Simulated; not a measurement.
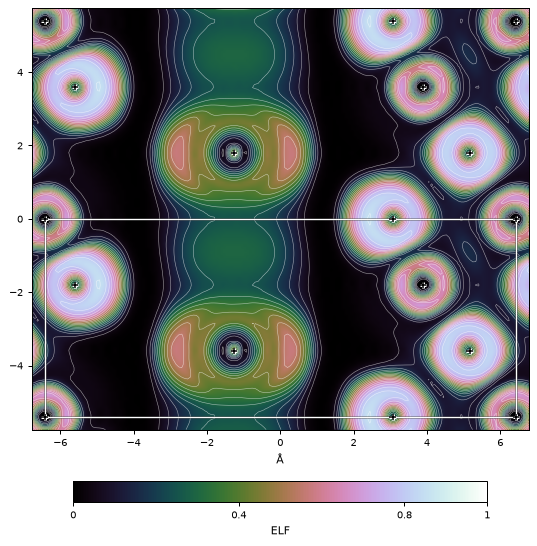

The ELF on a plane through atoms (crosses mark nuclei in the plane).

All numbers below come from DFT PBE, scalar-relativistic, plane waves, PAW.

Candidates:
A. Ti2BiO3, a = 3.12 Å, b = 3.12 Å, c = 12.85 Å, α = 90.00°, β = 90.00°, γ = 120.00°. Space group P-3m1; a cell that goes back to a database of computed crystals (as listed there, or changed since), not necessarily the ambient phase; a generated structure, not necessarily the stable one; changed on purpose from its base cell (volume × 1.06, shape and atoms relaxed); computed without spin polarisation.
B. B3As5, a = 3.48 Å, b = 3.48 Å, c = 36.53 Å, α = 90.00°, β = 90.00°, γ = 120.00°. Space group R3m; a generated structure, not necessarily the stable one.
C. HfSi3O2, a = 3.73 Å, b = 24.76 Å, c = 3.73 Å, α = 90.00°, β = 90.00°, γ = 90.00°. Space group Cmcm; a generated structure, not necessarily the stable one.

Which system is this?

Answer. Candidate A: Ti2BiO3 on the (110) plane of the conventional cell, which holds Ti, Bi and O. Ti–O (1.99 Å): the ELF peaks at about 0.80 in the valence shell of O, 0.6 Å from its nucleus, and is about 0.20 at the midpoint (no shared electron pair shows on this line). Ti–O (2.20 Å): the ELF peaks at about 0.80 in the valence shell of O, 0.6 Å from its nucleus, and is about 0.10 at the midpoint: no shared electron pair shows on this line.

Wall time of the runs: PBE fixed-volume relaxation (6 atoms), 64 s on one thread; PBE cell relaxation (12 atoms), 1.7 min on 3 threads; PBE single point (8 atoms), 5 min on one thread. They ran on Intel Xeon 6975P-C (Granite Rapids). Each time covers all that its run computed. The hosts were shared, so the times are rough. The program was a development build.
